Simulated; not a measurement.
CH5GaO2Si (SMILES [OH][Ga]1[O]C[SiH2]1)

```yaml
atoms:
  - { symbol: O, position_ang: [-2.9233, 0.9418, -0.0476] }
  - { symbol: Ga, position_ang: [-1.1945, 0.5474, -0.0009] }
  - { symbol: O, position_ang: [-0.5775, -1.1776, -0.1649] }
  - { symbol: C, position_ang: [0.8414, -1.0466, -0.0754] }
  - { symbol: Si, position_ang: [1.1552, 0.8371, 0.1571] }
  - { symbol: H, position_ang: [-3.4855, 0.1713, -0.1651] }
  - { symbol: H, position_ang: [1.3208, -1.4279, -0.9853] }
  - { symbol: H, position_ang: [1.2287, -1.6293, 0.7694] }
  - { symbol: H, position_ang: [1.7529, 1.2543, 1.4555] }
  - { symbol: H, position_ang: [1.8817, 1.5296, -0.9428] }
```

Geometry: PBE0-D4/def2-TZVP.

Computed with an electronic-structure code, RKS PBE0-D4/def2-TZVPP.

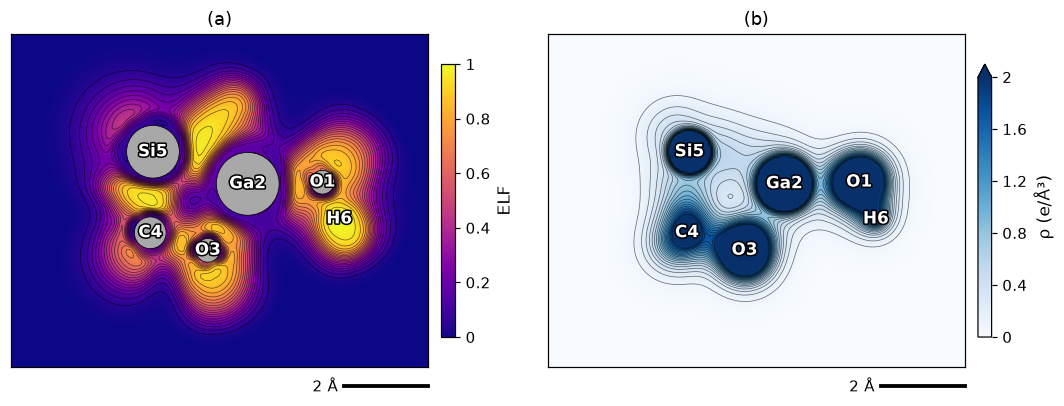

Figure 1. (a) ELF; (b) total electron density on the plane of atoms O1, Ga2 and Si5. Grey discs cover the atomic cores in the ELF map.

Question: Read the bonding off the picture.

Answer: The section cuts through O, Ga, C, Si and H sites. C–O (1.43 Å): ρ is about 2 e/Å³ halfway, with its minimum of 1.7 e/Å³ about 0.5 Å from C; the ELF peaks at about 0.85 between the atoms; a polar covalent bond. Ga–O (1.77 Å): ρ is about 0.95 e/Å³ halfway; the ELF peaks at about 0.85 in the valence shell of O, 0.6 Å from its nucleus, and is about 0.25 at the midpoint. C–Si (1.92 Å): the density is about 0.92 e/Å³ at the midpoint; the ELF peaks at about 0.95 between the atoms; localised, covalent bonding. Ga–Si (2.37 Å): ρ is about 0.51 e/Å³ halfway; the ELF peaks at about 0.90 between the atoms (a shared electron pair). O–H (0.96 Å): ρ is about 3.8 e/Å³ halfway; the ELF climbs to about 1 towards the hydrogen, as it does in any bond to H (an ordinary covalent bond to hydrogen). The ELF also peaks beside O3 and O1, away from the bonds: lone-pair regions.

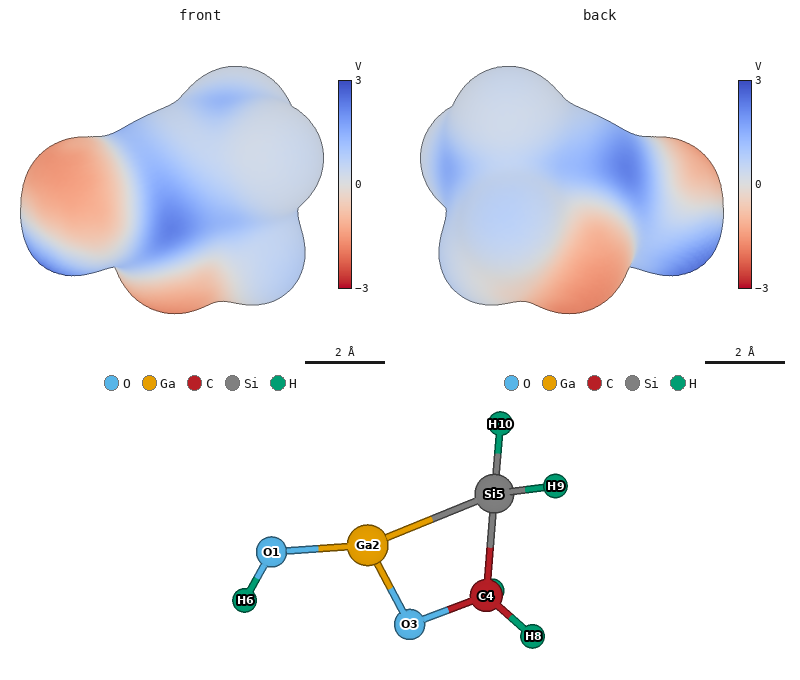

Figure 2. The molecular electrostatic potential painted on the density surface at 0.002 e/bohr³, seen from the front and from behind; red is negative and blue positive. The bare structure is drawn below in the same view.

Question: Describe the electrostatic potential map.

Answer: The most negative region (about −1.7 V, or −39 kcal/mol for a unit charge) lies over O3, the most positive (about +2.3 V, or +53 kcal/mol for a unit charge) over Ga2 and H6. O3 is a likely acceptor of a hydrogen bond.

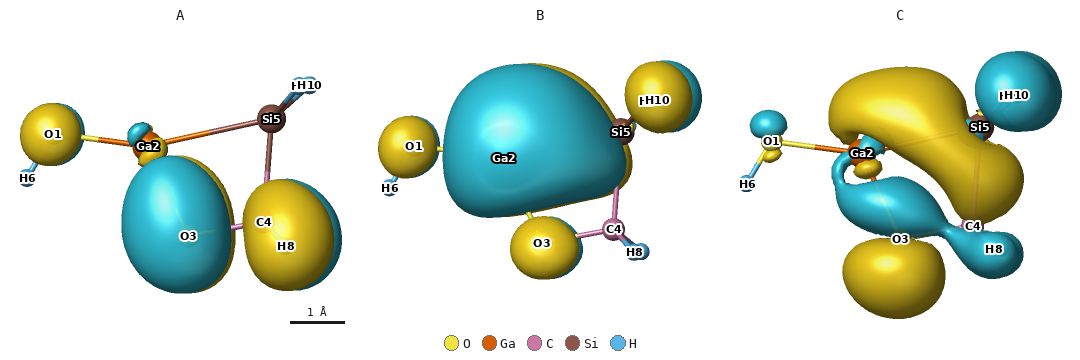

Figure 3. Three frontier orbitals at ±0.08 Å⁻³ᐟ² (yellow and cyan are the two phases), in no order.

Question: Order the three orbitals by energy and name them.

Answer: A is the HOMO−1 (−7.70 eV). Its weight (Hirshfeld) is mainly on O3 (about 60 %), C4 (about 10 %), Ga2 (about 10 %), H7 (about 5 %) and H8 (about 5 %). C is the HOMO (−7.38 eV). By Hirshfeld shares it lies mainly on O3 (about 45 %), Si5 (about 20 %), Ga2 (about 15 %) and C4 (about 10 %). B is the LUMO (−1.10 eV). By Hirshfeld shares it lies mainly on Ga2 (about 55 %), Si5 (about 20 %) and O3 (about 5 %).

Question: What is the HOMO–LUMO gap?

Answer: 6.28 eV between the orbital energies.

Time and hardware: the PBE0-D4/def2-TZVPP single point behind this (10 atoms in its input) took 1.9 s on 4 threads of Intel Xeon 6975P-C. Launch command: `dft run in.yaml --threads 4 --pin off --events-out ev --progress --plain --max-ram 10444MiB`. The host was shared with other jobs. The program was a development build.
